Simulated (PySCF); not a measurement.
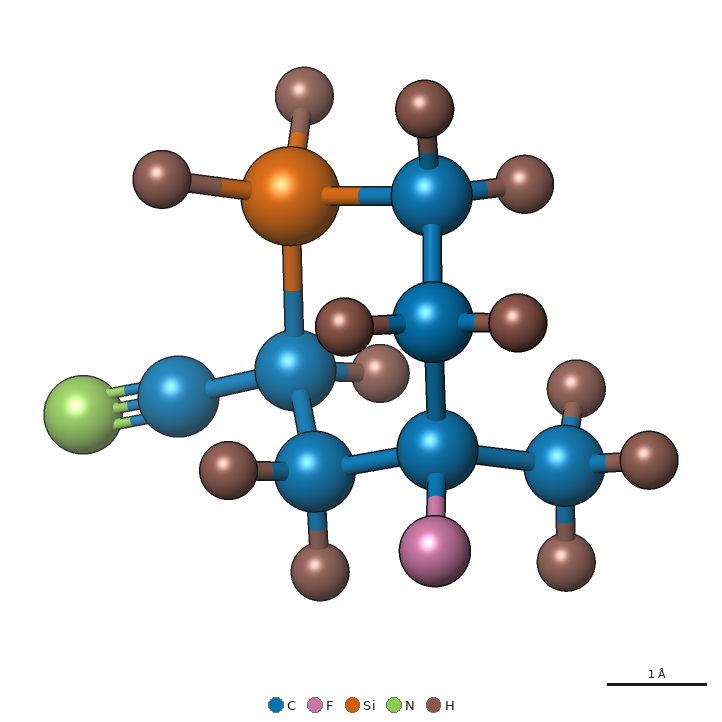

Ball-and-stick drawing of a structure.

The geometry was computed by an optimisation with PBE0-D3(BJ)/def2-SVP. No frequency run is at hand to confirm it as a minimum.

Count the atoms of each element.

Answer. C₇H₁₂FNSi, 22 atoms: 7 carbon, 12 hydrogen, 1 fluorine, 1 nitrogen and 1 silicon.

Name functional groups in it.

Answer. Among them: nitrile, C–F bond, Si–H bond.

What is the point group of this geometry?

Answer. C1.

How many bonds of each kind are drawn?

Answer. 10 C–H, 6 C–C, 2 C–Si, 2 Si–H, 1 C–F, 1 C–N.

Describe its rings.

Answer. Independent rings (smallest set): 1 of 6 members.

More results for the same structure follow; atom numbers are the same in all pictures, views and colours differ.

Shape

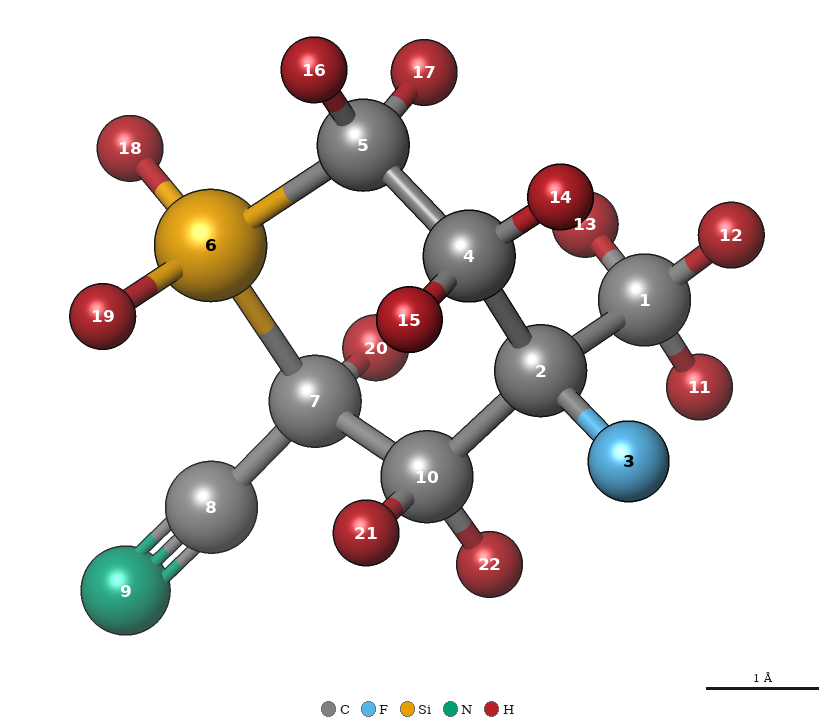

Atoms carry their numbers in the input. No frequency run is at hand to confirm it as a minimum.

Give these bond angles: C1–C2–C10, C2–C1–H12, C2–C1–H13, C2–C4–H14, C2–C10–H22, F3–C2–C4, C4–C2–C10, C4–C5–H16, C4–C5–H17, C5–Si6–H19, Si6–C5–H16, Si6–C7–H20.

```json
{"angle": "C1–C2–C10", "degrees": "112.8"}
{"angle": "C2–C1–H12", "degrees": "109.7"}
{"angle": "C2–C1–H13", "degrees": "112.2"}
{"angle": "C2–C4–H14", "degrees": "107.4"}
{"angle": "C2–C10–H22", "degrees": "107.8"}
{"angle": "F3–C2–C4", "degrees": "105.7"}
{"angle": "C4–C2–C10", "degrees": "113.2"}
{"angle": "C4–C5–H16", "degrees": "110.1"}
{"angle": "C4–C5–H17", "degrees": "111.0"}
{"angle": "C5–Si6–H19", "degrees": "111.1"}
{"angle": "Si6–C5–H16", "degrees": "109.9"}
{"angle": "Si6–C7–H20", "degrees": "106.7"}
```

Charges

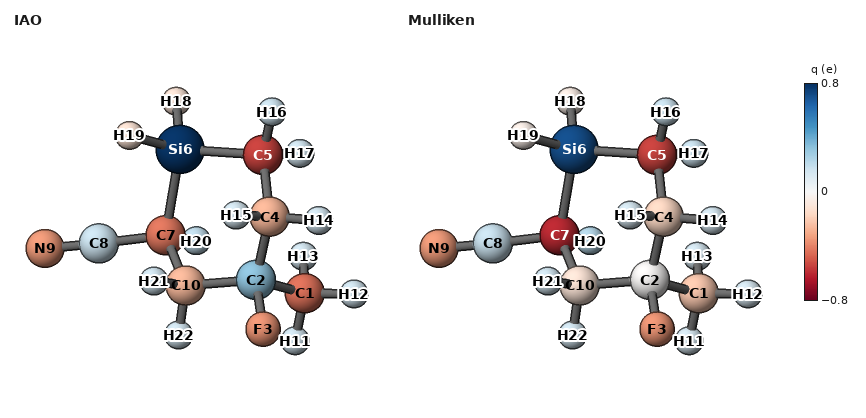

Atomic charges of one calculation by 2 schemes, on one colour scale. No frequency run is at hand to confirm it as a minimum. Computed with PBE0/pcSseg-1 in acetonitrile (IEF-PCM) (PySCF 2.14.0).

Which scheme gives the most polar picture (largest mean size of the charges)?

Answer. The IAO charges are the largest in size here.

On which atom do the schemes disagree most?

Answer. On C2 (from −0.01 to 0.32 e).

List the charges (e), one line for each set of equivalent atoms.

| atom | IAO | Mulliken |
| --- | --- | --- |
| C1 | −0.43 | −0.22 |
| C2 | 0.32 | −0.01 |
| F3 | −0.35 | −0.35 |
| C4 | −0.26 | −0.17 |
| C5 | −0.54 | −0.54 |
| Si6 | 0.78 | 0.71 |
| C7 | −0.42 | −0.60 |
| C8 | 0.17 | 0.18 |
| N9 | −0.34 | −0.34 |
| C10 | −0.26 | −0.11 |
| H11 | 0.15 | 0.13 |
| H12 | 0.15 | 0.13 |
| H13 | 0.15 | 0.14 |
| H14 | 0.15 | 0.14 |
| H15 | 0.14 | 0.14 |
| H16 | 0.17 | 0.17 |
| H17 | 0.15 | 0.17 |
| H18 | −0.11 | −0.06 |
| H19 | −0.12 | −0.05 |
| H20 | 0.19 | 0.23 |
| H21 | 0.15 | 0.15 |
| H22 | 0.16 | 0.15 |

Ring current

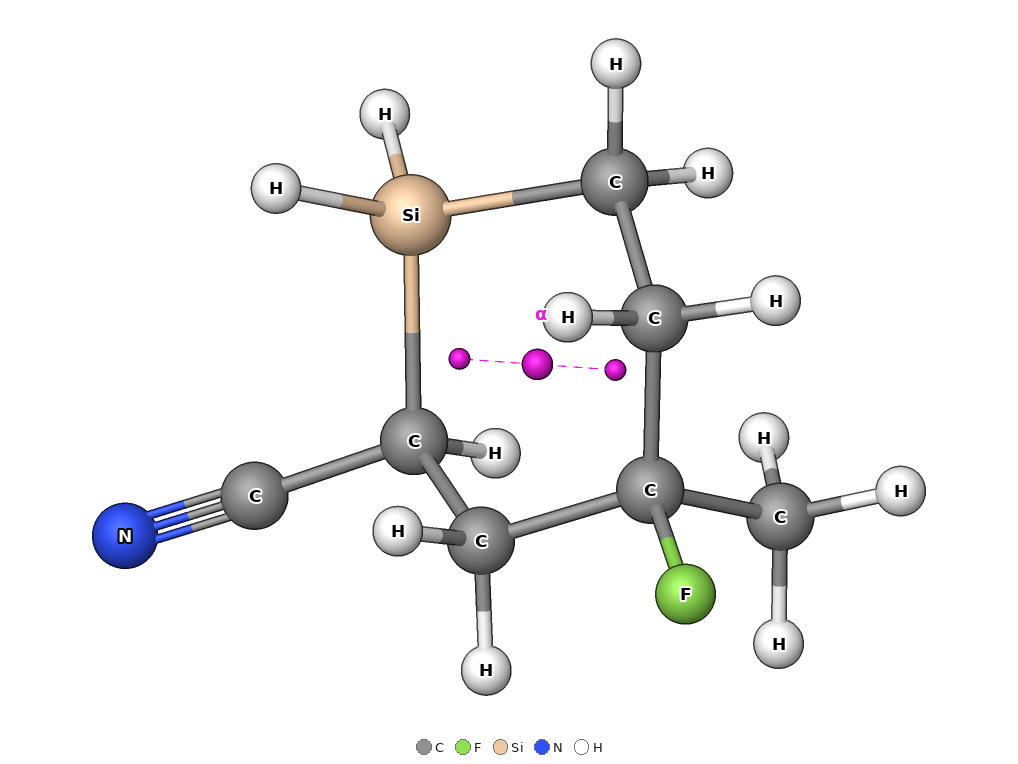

The small points mark where nucleus-independent chemical shifts (NICS) were computed: at the centre of each lettered ring and 1 Å above and below it. No frequency run is at hand to confirm it as a minimum. Properties computed with GIAO PBE0/pcSseg-1 NMR shielding, non-relativistic, IEF-PCM chloroform (PySCF 2.14.0).

Give NICS(0), NICS(1) and the out-of-plane component NICS(1)zz for each ring (means of the two sides).

```
ring  members  NICS(0)  NICS(1)  NICS(1)zz
   α     C5Si     −4.0     −2.9        2.3
```

Values in ppm.

What do the values say about the ring currents?

Answer. Ring α: weak, as in a non-aromatic ring. NICS is one index among several.

Dipole moment

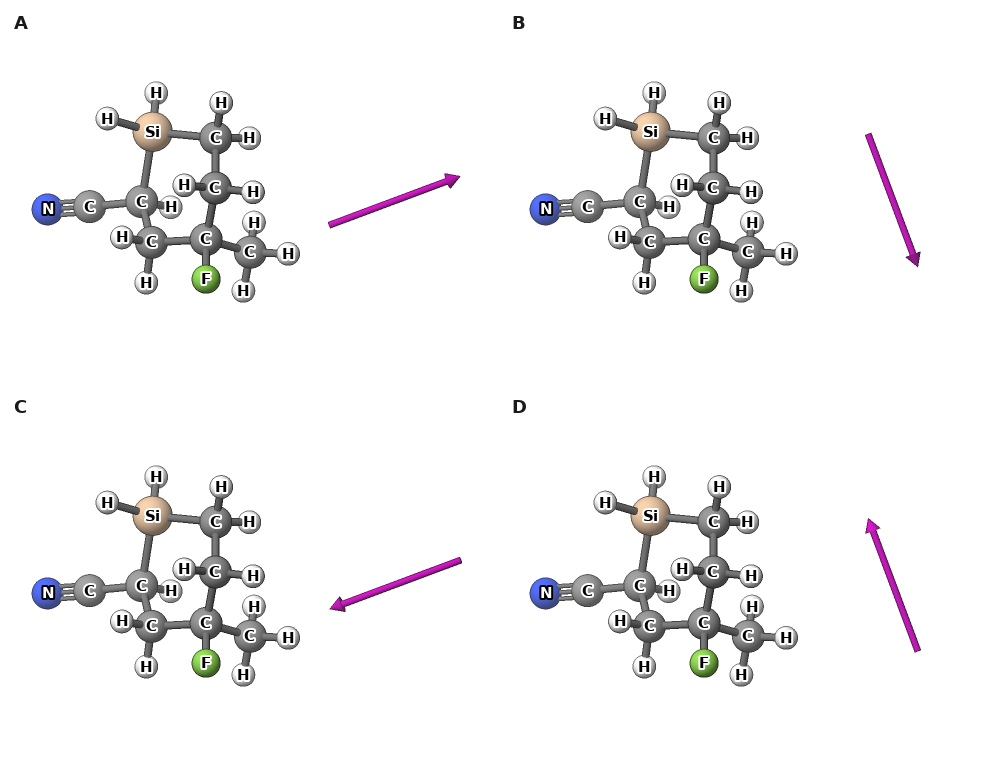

The same molecule four times, each with an arrow. No frequency run is at hand to confirm it as a minimum. Level of theory: PBE0/pcSseg-1 in chloroform (IEF-PCM) (PySCF 2.14.0).

Which arrow points along the dipole moment, from the negative to the positive end?

Answer. A. The dipole moment is 5.83 D.

Quadrupole coupling

No frequency run is at hand to confirm it as a minimum. Electric field gradients from the ground-state density, PBE0/pcSseg-1 in acetonitrile (IEF-PCM) (PySCF 2.14.0), non-relativistic apart from any core potentials.

Give the largest field-gradient component, the quadrupole coupling constant and the asymmetry for 14N at N9 (Q = 20.44 mb).

```json
{"atom": "N9", "V_zz (a.u.)": "−0.822", "e²qQ/h (MHz)": "−3.95", "η": "0.16"}
```

Mulliken values depend strongly on the basis set and can even reverse the polarity of a bond.

Wall time of the runs with 22 atoms in the input: PBE0/pcSseg-1 NMR shielding (2 runs), 44 to 48 s each; PBE0-D3(BJ)/def2-SVP geometry optimisation, 2.8 min. They ran on one thread (processor not recorded). Each time covers all that its run computed.
